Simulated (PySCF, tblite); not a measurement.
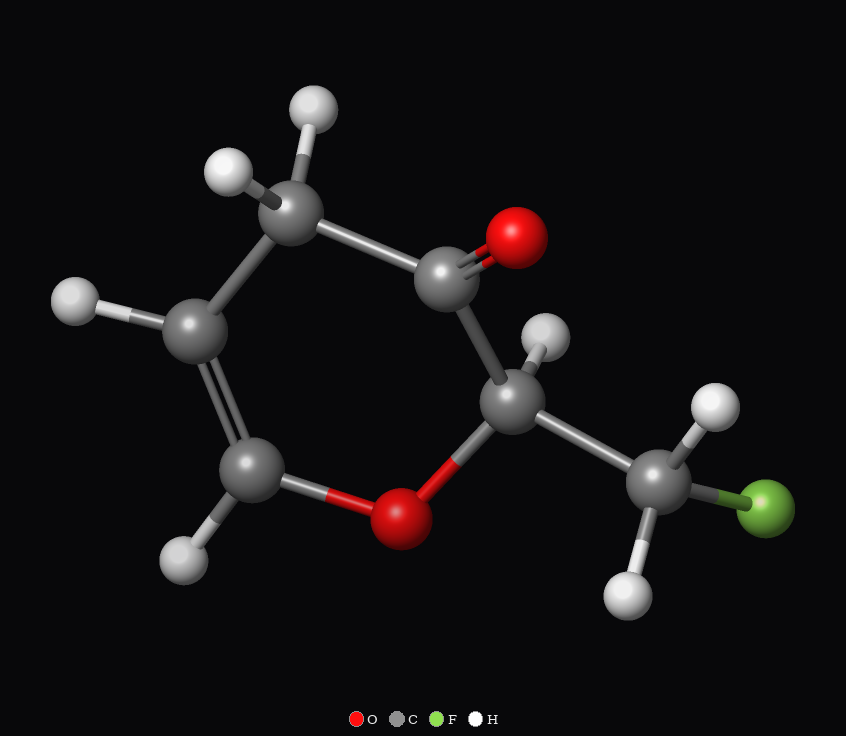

Multiple sticks mark multiple bonds (one Kekulé form).

The computed structure is the end point of a GFN2-xTB optimisation. A GFN2-xTB frequency run at this geometry shows a minimum.

**What is the molecular formula?**

C6H7FO2, 16 atoms: 6 carbon, 7 hydrogen, 1 fluorine and 2 oxygen.

**Count the bonded pairs by element.**

7 C–H, 5 C–C, 3 C–O, 1 C–F.

**What is its SMILES?**

O=C1CC=CO[C@@H]1CF

The parts below concern this one geometry. Atoms keep their numbers from picture to picture.

Shape

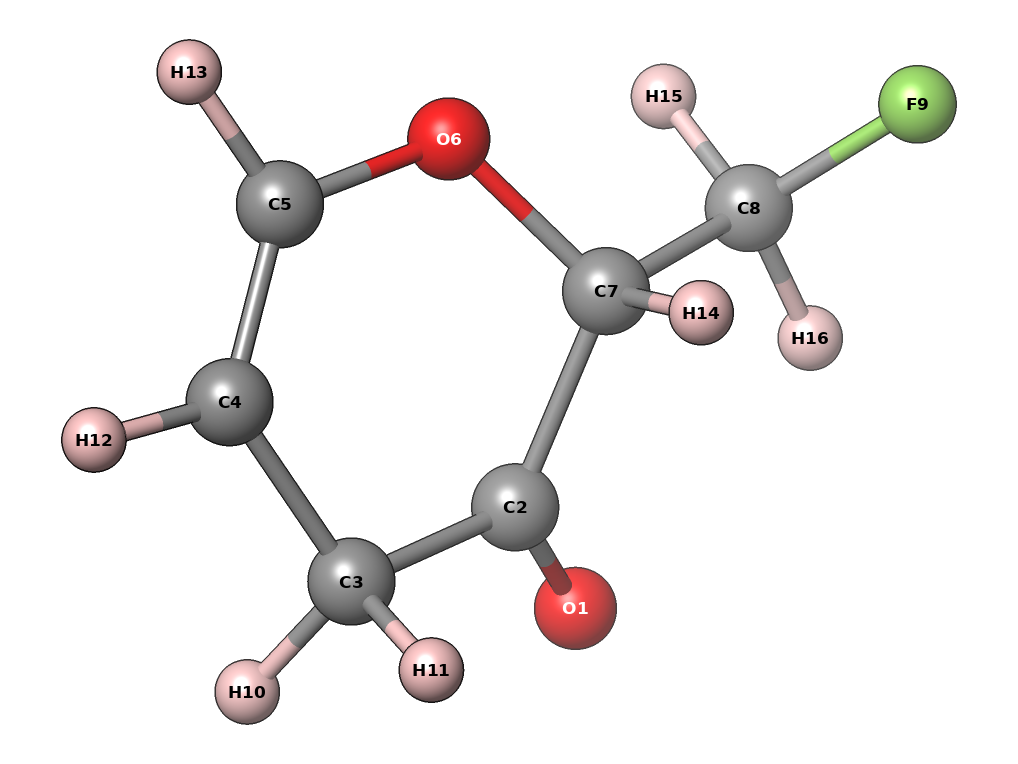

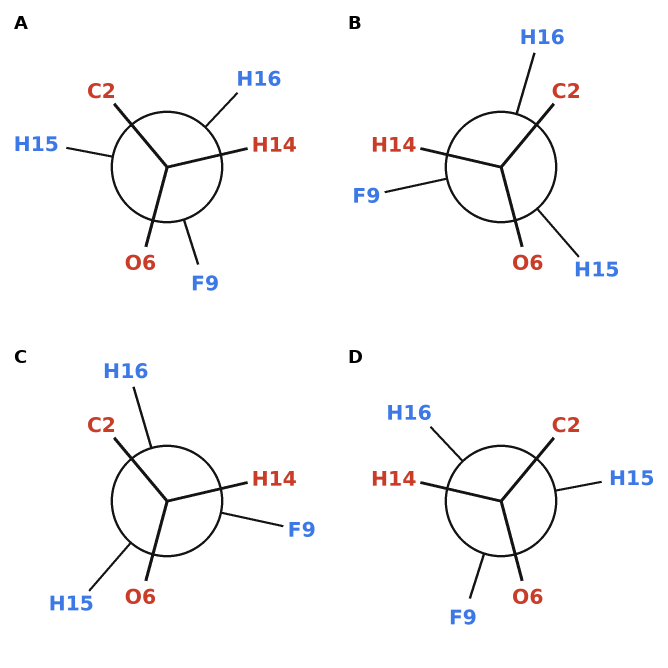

Atoms fade into the background with distance from the viewer. Bonds that would overlap in a projection are set slightly apart. A GFN2-xTB frequency run at this geometry shows a minimum.

**Which Newman projection shows the view along C7–C8, with C7 in front?**

B. The torsion angle O6–C7–C8–F9 is 93°, about perpendicular.

Charges

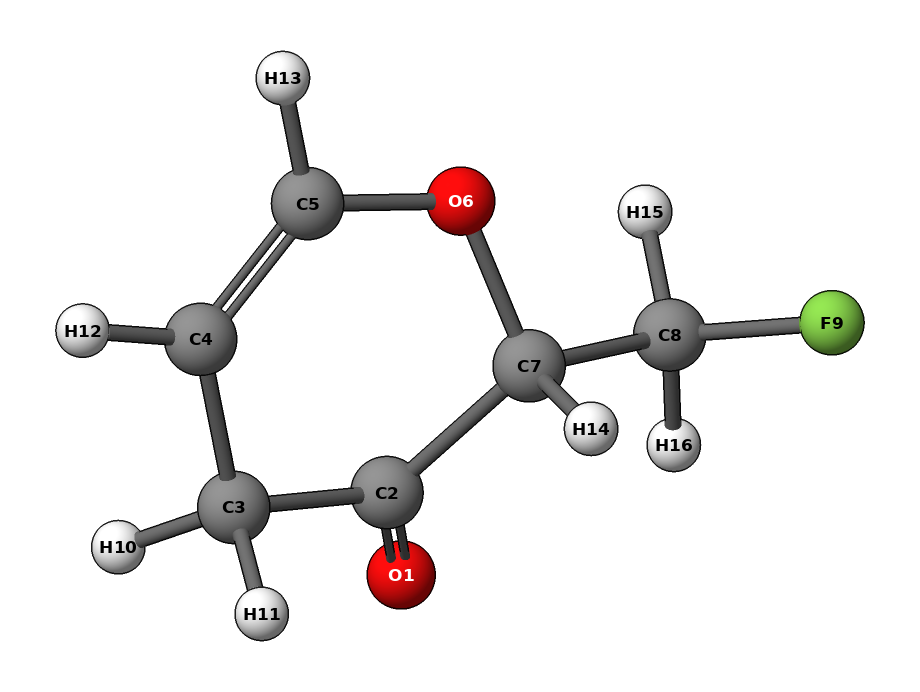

The questions are on Mulliken charges. A GFN2-xTB frequency run at this geometry shows a minimum. Method: PBE0/pcSseg-1, gas phase (PySCF 2.14.0).

**Which atom carries the highest charge (most positive or least negative)?**

C8 (0.24 e).

**And the lowest?**

O6 (−0.46 e).

List the Mulliken charges.

```csv
atom,value (e)
O1,−0.34
C2,0.19
C3,−0.13
C4,−0.31
C5,0.23
O6,−0.46
C7,−0.03
C8,0.24
F9,−0.34
H10,0.16
H11,0.17
H12,0.11
H13,0.11
H14,0.15
H15,0.12
H16,0.13
```

Electronic properties

A GFN2-xTB frequency run at this geometry shows a minimum. Properties computed with PBE0/def2-SVPD, gas phase (PySCF 2.14.0). Excitations: vertical, linear response.

Predict the main results.

- dipole moment: 2.91 D
- HOMO energy (Kohn–Sham orbital): −6.95 eV
- LUMO energy (Kohn–Sham orbital): −1.27 eV
- HOMO–LUMO gap: 5.68 eV
- mean static polarisability: 74.1 bohr³
- lowest vertical singlet excitation: 4.00 eV
- its oscillator strength: 0.001
- brightest of the 8 lowest singlets: 6.24 eV
- its oscillator strength: 0.06

NMR shielding

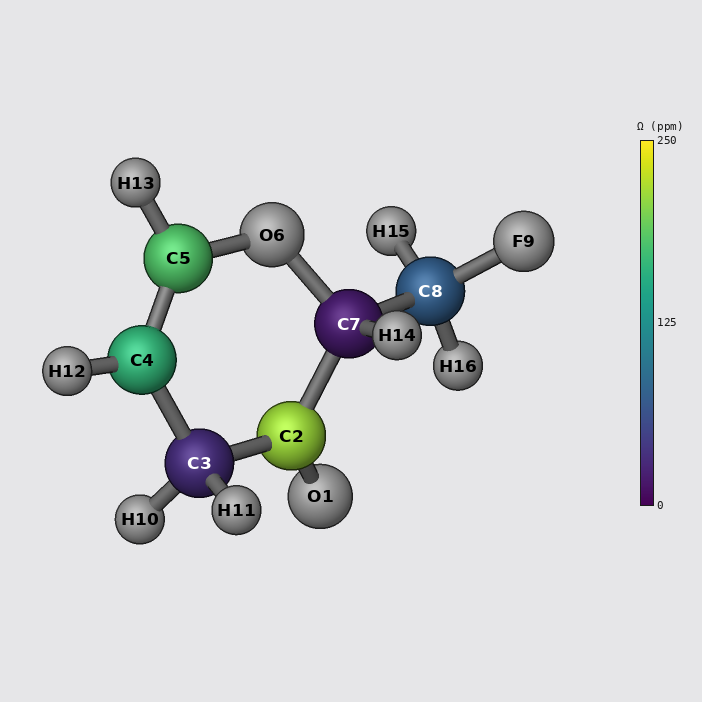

The C atoms are coloured by the span of their shielding tensor. A GFN2-xTB frequency run at this geometry shows a minimum. Properties computed with GIAO PBE0/pcSseg-1 NMR shielding, non-relativistic, gas phase (PySCF 2.14.0). Principal shieldings σ11 ≤ σ22 ≤ σ33, span Ω = σ33 − σ11, skew κ = 3(σiso − σ22)/Ω.

**Which C atom has the most anisotropic shielding?**

C2, with a span of 213 ppm.

Give the shielding tensors of the C atoms.

| atom | σ11 | σ22 | σ33 | σiso | Ω | κ |
| --- | --- | --- | --- | --- | --- | --- |
| C2 | −107.1 | −60.0 | 106.4 | −20.3 | 213.5 | 0.56 |
| C3 | 130.9 | 148.8 | 164.1 | 147.9 | 33.2 | −0.08 |
| C4 | −10.4 | 110.5 | 155.1 | 85.1 | 165.5 | −0.46 |
| C5 | −68.9 | 63.4 | 112.9 | 35.8 | 181.7 | −0.46 |
| C7 | 90.1 | 101.9 | 109.1 | 100.4 | 19.0 | −0.25 |
| C8 | 71.0 | 82.0 | 146.5 | 99.8 | 75.5 | 0.71 |

Shieldings and span in ppm.

Mulliken values depend strongly on the basis set and can even reverse the polarity of a bond.

Wall times with 16 atoms in the input: PBE0/pcSseg-1 NMR shielding in PySCF, 54 s; TDDFT PBE0/def2-SVPD in PySCF, 1.7 min. They ran on one thread of Arm Neoverse N1. Each time covers all that its run computed. The hosts were shared with other jobs.
